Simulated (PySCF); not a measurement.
**AlNH2Cl (SMILES [NH2][Al][Cl]): UPBE0/cc-pVTZ**

Aim: the vertical doublet–quartet gap of AlNH2Cl at UPBE0/cc-pVTZ, from 2 runs. The job is set up through a Python script.

The results are computed with PySCF 2.14.0.

## Step 1: Starting point

AlNH2Cl: 5 atoms, total charge 0, spin state doublet. As SMILES, `[NH2][Al][Cl]`. The coordinates come from a PBE0-D4/def2-TZVP relaxation. This is one conformer, not always the lowest.

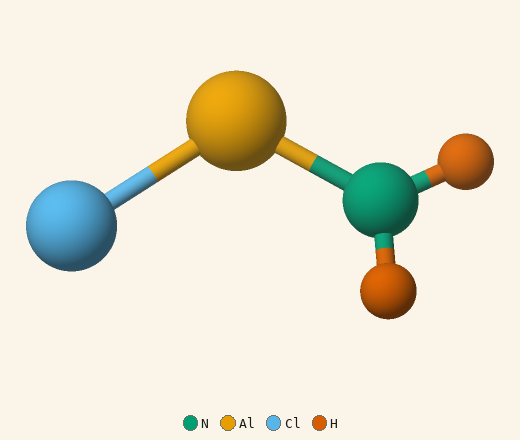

Viewed from a chosen angle; nitrogen teal, aluminium amber, chlorine blue, hydrogen orange.

## Step 2: A single-point energy at UPBE0/cc-pVTZ

Contents of input.py:

```python
# [NH2][Al][Cl]
from pyscf import gto, dft

mol = gto.M(
    atom=[
    ('N', (-0.549400, 0.461700, -0.232000)),
    ('Al', (0.402600, -0.291600, 1.049100)),
    ('Cl', (1.907000, -1.649700, 0.440800)),
    ('H', (-1.293600, 1.123300, -0.083500)),
    ('H', (-0.416600, 0.282700, -1.215900)),
],
    verbose=3,
    max_memory=1860,
    spin=1,
    basis='cc-pvtz',
    charge=0,
)

mf = dft.UKS(mol)
mf.xc = 'pbe0'
mf.conv_tol = 1e-10
mf.grids.level = 1
mf.kernel()
if not mf.converged:
    mf = mf.newton().run(mf.mo_coeff, mf.mo_occ)

e_final = mf.e_tot
print('E(%s) = %.9f' % ('PBE0', e_final))
```

Run with:

```sh
OMP_NUM_THREADS=1 python input.py
```

The log of the run:

```text
converged SCF energy = -758.37695348058  <S^2> = 0.75210074  2S+1 = 2.0020996
E(PBE0) = -758.376953481
```

Run time: 7.8 s. Hardware: 1 thread of Intel Xeon Platinum 8488C (Sapphire Rapids), shared host; peak memory 0.47 GiB.

## Step 3: The quartet, same level

Contents of input.xyz:

```xyz
5

N     -0.549400     0.461700    -0.232000
Al     0.402600    -0.291600     1.049100
Cl     1.907000    -1.649700     0.440800
H     -1.293600     1.123300    -0.083500
H     -0.416600     0.282700    -1.215900
```

Contents of calc.py:

```python
from pyscf import gto, dft

mol = gto.M(
    atom='input.xyz',
    spin=3,
    verbose=4,
    max_memory=1860,
    basis='cc-pvtz',
    charge=0,
)

calc0 = dft.UKS(mol)
calc0.xc = 'pbe0'
calc0.grids.level = 1
calc0.conv_tol = 1e-10
calc0.kernel()
if not calc0.converged:
    calc0 = calc0.newton().run(calc0.mo_coeff, calc0.mo_occ)

e_final = calc0.e_tot
print('E = %.10f Eh' % e_final)
```

Run with:

```sh
OMP_NUM_THREADS=1 python calc.py
```

The log of the run:

```text
PySCF version 2.14.0

[INPUT] num. atoms = 5
[INPUT] num. electrons = 39
[INPUT] charge = 0
[INPUT] spin (= nelec alpha-beta = 2S) = 3
[INPUT] symmetry False subgroup None
[INPUT] Mole.unit = angstrom
[INPUT] Symbol           X                Y                Z      unit          X                Y                Z       unit  Magmom
[INPUT]  1 N     -0.549400000000   0.461700000000  -0.232000000000 AA   -1.038215532836   0.872486551712  -0.438416460899 Bohr   0.0
[INPUT]  2 Al     0.402600000000  -0.291600000000   1.049100000000 AA    0.760803737750  -0.551044137923   1.982511677281 Bohr   0.0
[INPUT]  3 Cl     1.907000000000  -1.649700000000   0.440800000000 AA    3.603707719546  -3.117481187695   0.832991275708 Bohr   0.0
[INPUT]  4 H     -1.293600000000   1.123300000000  -0.083500000000 AA   -2.444549714737   2.122729355724  -0.157792131401 Bohr   0.0
[INPUT]  5 H     -0.416600000000   0.282700000000  -1.215900000000 AA   -0.787259903494   0.534225575415  -2.297717994859 Bohr   0.0

nuclear repulsion = 119.524169390821
number of shells = 39
number of NR pGTOs = 192
number of NR cGTOs = 126
basis = cc-pvtz
ecp = {}

[... 33 lines left out ...]
[... the frontier-level lines of each cycle are left out ...]
[... 5 lines left out ...]
[... 5 lines left out ...]
[... 5 lines left out ...]
[... 5 lines left out ...]
[... 5 lines left out ...]
[... 5 lines left out ...]
[... 5 lines left out ...]
[... 5 lines left out ...]

cycle= 9 E= -758.188569382396  delta_E= -2.07e-06  |g|= 0.000587  |ddm|= 0.00254


cycle= 10 E= -758.188569689769  delta_E= -3.07e-07  |g|= 0.00023  |ddm|= 0.000926


cycle= 11 E= -758.188569743745  delta_E= -5.4e-08  |g|= 2.33e-05  |ddm|= 0.000532


cycle= 12 E= -758.188569744425  delta_E= -6.8e-10  |g|= 7.29e-06  |ddm|= 5.99e-05


cycle= 13 E= -758.188569744466  delta_E= -4.18e-11  |g|= 2.39e-06  |ddm|= 1.18e-05


Extra cycle  E= -758.18856974447  delta_E= -3.98e-12  |g|= 1.94e-06  |ddm|= 3.88e-06
converged SCF energy = -758.18856974447  <S^2> = 3.7549967  2S+1 = 4.0024976
E = -758.1885697445 Eh
```

Wall time 8.7 s (1 thread of Intel Xeon Platinum 8488C (Sapphire Rapids), shared host); peak memory 0.47 GiB.

## Step 4: What came out

Level: UPBE0/cc-pVTZ.

```
                                        quantity          value
                           doublet: total energy  -758.37695 Eh
                          doublet: dipole moment         2.36 D
     doublet: HOMO energy (highest over α and β)       -6.13 eV
      doublet: LUMO energy (lowest over α and β)       -2.61 eV
                                   doublet: ⟨S²⟩          0.752
                           quartet: total energy  -758.18857 Eh
                          quartet: dipole moment         6.58 D
     quartet: HOMO energy (highest over α and β)       -2.92 eV
                                   quartet: ⟨S²⟩          3.755
vertical energy of the quartet above the doublet       5.126 eV
```

At this shape the quartet lies 5.13 eV (495 kJ/mol) above the doublet. Mulliken charges (doublet) run from -0.30 on N1 to +0.27 on Al2.
